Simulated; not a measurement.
WH$_{5}$ClF$_{2}$: several calculations on one system

Part 1: Relaxation

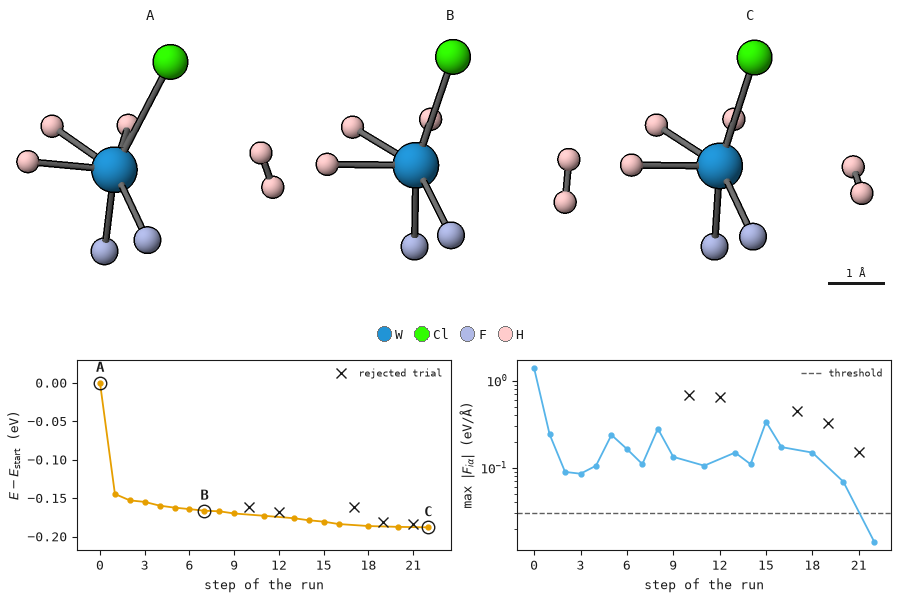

Frames of a relaxation of WH5ClF2, marked on the history of the run. A ball-and-stick model, seen face on.

The run was meant to prepare an end point of a later path (reaction) calculation, from a guessed geometry; whether the relaxed structure still is that end point isn't judged here.

The calculation used RKS PBE-D4/def2-SVP. Settings: no spin polarisation; force threshold 0.03 eV/Å; at most 50 steps.

> Describe the path.

Over 17 accepted moves (22 points after the start) the energy falls by 0.188 eV. Largest force component: 1.4 eV/Å at the start, 0.014 eV/Å at the end. The line search rejected the trial steps at points 10, 12, 17, 19, 21 of the run, counted from 0. The largest move after the best rigid fit is that of an H atom, 0.64 Å. By element the largest moves are H 0.64 Å, Cl 0.32 Å, F 0.20 Å, W 0.12 Å. Some distances before and after: H–W 2.919 → 2.610 Å, H–W 2.658 → 2.554 Å, Cl–W 2.345 → 2.254 Å, H–H 0.725 → 0.775 Å. Bond angles that change, for instance: Cl–W–F 156.6° → 161.9°, Cl–W–H 100.5° → 96.1°, Cl–W–H 97.7° → 94.7°. From step 0 to 7: the Cl atom moves most (0.34 Å), energy −0.166 eV. From step 7 to 22: an H atom moves most (0.44 Å), energy −0.022 eV.

Limits of the set-up: the start holds two separate molecules, 2.6 Å apart at their closest, whose relative position is a soft coordinate.

Part 2: Relaxation

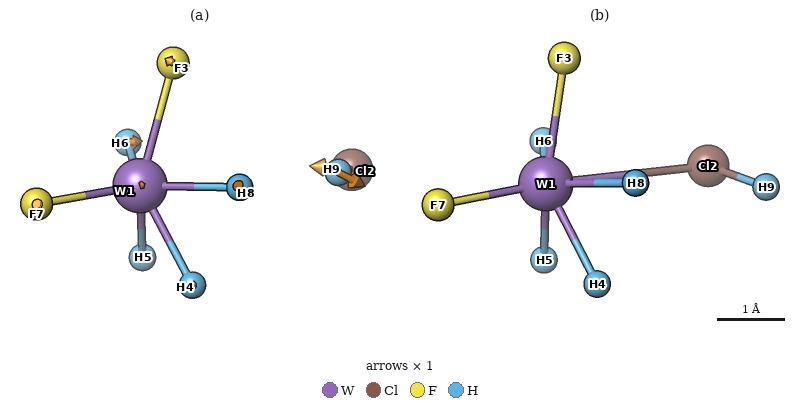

The structure of WH5ClF2 before (left) and after (right) a relaxation, at one scale. The orange arrows give the displacements, at their true length.

The picture is a ball-and-stick view, seen at a tilt.

The run was meant to prepare an end point of a later path (reaction) calculation, from a guessed geometry; whether the relaxed structure still is that end point isn't judged here.

The calculation used RKS PBE-D4/def2-SVP.

The input:
```yaml
crystal:
  periodic: [false, false, false]
  atoms:
    - { symbol: W, position_ang: [0.249275, 0.140184, -0.494885] }
    - { symbol: Cl, position_ang: [0.312851, 0.283938, 3.084373] }
    - { symbol: F, position_ang: [1.945976, -0.650444, -0.022556] }
    - { symbol: H, position_ang: [-0.667868, 1.472095, 0.027035] }
    - { symbol: H, position_ang: [-1.338169, -0.039483, 0.085504] }
    - { symbol: H, position_ang: [-0.169512, -1.360234, 0.138548] }
    - { symbol: F, position_ang: [0.17458, 0.264246, -2.324349] }
    - { symbol: H, position_ang: [1.073949, 1.33448, 0.415138] }
    - { symbol: H, position_ang: [0.990419, 1.098619, 2.260393] }
basis:
  gaussian: { orbitals: def2-SVP }
hamiltonian:
  xc: pbe
  dispersion: d4
relax:
  f_tol: 0.03
  max_steps: 50
```

Run as
```bash
dft run input.yaml --threads 2 --pin off --max-ram 3072MiB --backend cpu --events-out ev --progress --plain --runs-dir out
```

What changed between the two?

After 10 accepted moves (11 points after the start) the energy has fallen by 23.0 kJ/mol. The largest force component goes from 0.78 to 0.019 eV/Å. The line search rejected the trial step at point 6 of the run, counted from 0. Cl2 moves most after the best rigid fit: 0.69 Å. By element the largest moves are Cl 0.69 Å, H 0.52 Å, F 0.16 Å, W 0.10 Å. Near-neighbour distances that change, for instance: W1–Cl2 3.583 → 2.822 Å, Cl2–H9 1.342 → 1.303 Å, W1–H8 1.713 → 1.686 Å, W1–H4 1.699 → 1.711 Å. New bonds form, among them: W1–Cl2 (3.58 → 2.82 Å). Bond angles that change, for instance: F3–W1–H5 133.9° → 141.2°, H5–W1–H8 110.0° → 117.3°, H5–W1–F7 108.0° → 101.1°.

Part 3: Path

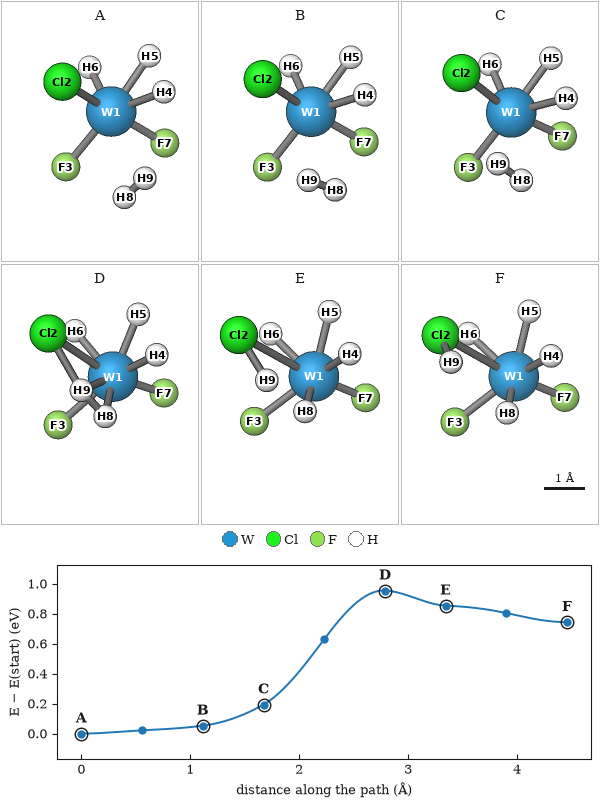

A search for the minimum-energy path of WH₅ClF₂, made up at the start of WH3ClF2 and H2 by the nudged elastic band. Images are numbered from 0 (start) to 8 (end). Frames A to F are images 0, 2, 3, 5, 6, 8. The picture is a ball-and-stick view, seen from a free direction.

Theory: RKS PBE-D4/def2-SVP. Set-up: 7 movable images; climbing image; force threshold 0.05 eV/Å; iteration limit 60; starting path through a guess of the saddle point.

**What happens along the path, and what is the barrier?**

The energy climbs by 0.95 eV to image 5 and then falls by 0.21 eV, so the end point sits at +0.74 eV. Breaking: H8–H9 (0.78 → 0.93 at the top → 2.46 Å). Forming: Cl2–H9 (3.23 → 1.67 at the top → 1.30 Å), W1–H8 (2.61 → 1.84 at the top → 1.69 Å). The band is converged. At the top, the vibrational analysis gives one imaginary mode (251i cm⁻¹), as a transition state must have.

Limits of the set-up: the start holds two separate molecules, 2.4 Å apart at their closest, whose relative position is a soft coordinate.

Cost: 2.1 min on 2 threads of Intel(R) Xeon(R) 6975P-C (Granite Rapids), with other jobs on the host, peak memory 0.17 GiB.
